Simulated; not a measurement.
# Se on Mg(0001): the work function

The potential energy of an electron, averaged over planes parallel to the surface, for a clean slab of Mg(0001) and one with Se on its upper face (PBE). Zero is each slab's Fermi level.

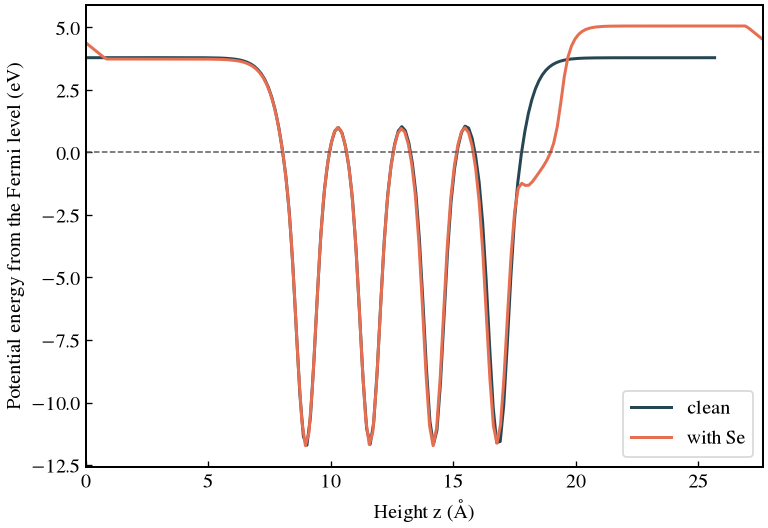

There is one Se atom to 17.8 Å² of surface. Se raises the work function of the covered face from 3.79 to 5.06 eV; the bare lower face of the same slab stays at 3.74 eV. A rise means that the layer carries a dipole with its negative end outwards, of 0.13 e Å for each adsorbate. The slopes at the cell's edges are the counter-step of the dipole correction.

Unless a measurement is named, the values are calculated.

Measured cost of the runs behind these results (PBE, cutoff 420 eV), all on 4 threads of Arm Neoverse V1, shared host:

| run | formula | atoms | k-mesh | wall time |
| --- | --- | --- | --- | --- |
| relaxation of atoms | Mg | 4 | 12×12×1 | 3.6 s |
| relaxation of atoms and DOS | Mg8Se | 18 | 6×6×1 | 3 min |
